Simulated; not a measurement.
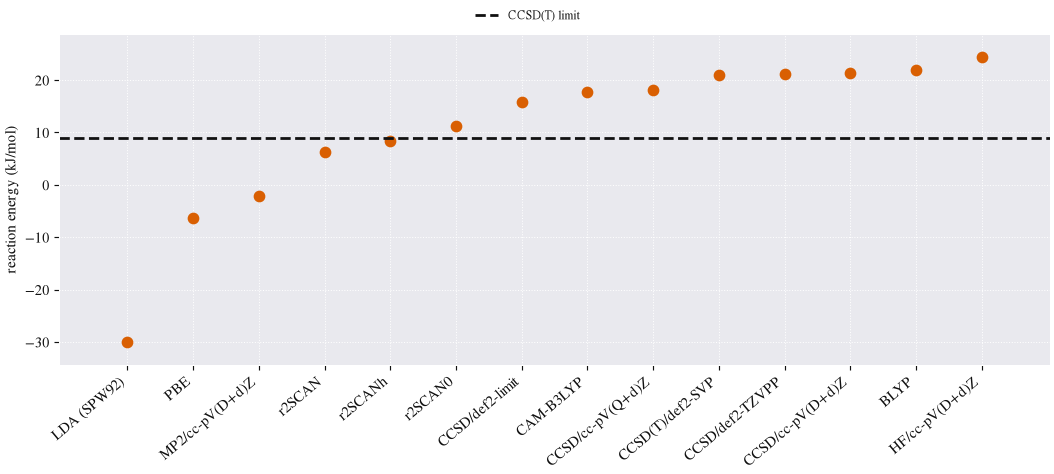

Electronic reaction energy of H₂ ([H][H]) + Cl ([Cl]) [doublet] → H ([H]) [doublet] + HCl (Cl) (SMILES in brackets) at several levels (functionals in def2-TZVPP unless a basis is named), isolated molecules at PBE0-D4 triple-zeta geometries, minima by their frequencies, no zero-point or thermal terms. The line is frozen-core CCSD(T) at the basis limit (scheme: direct). The distance of MP2/cc-pV(D+d)Z, CCSD/cc-pV(Q+d)Z, CCSD(T)/def2-SVP, CCSD/def2-TZVPP and CCSD/cc-pV(D+d)Z to the limit includes basis error. The limit lies 6.6 kJ/mol from CCSD(T)/def2-TZVPP, so the line itself is uncertain by a part of that.

Which level comes closest to the line (CCSD(T) limit), and which misses most?

Closest r2SCANh (8.3 kJ/mol), against 8.9 kJ/mol; farthest LDA (SPW92) (−30.0 kJ/mol).

What range do the values span, the line included?

From −30.0 kJ/mol (LDA (SPW92)) to 24.4 kJ/mol (HF/cc-pV(D+d)Z).
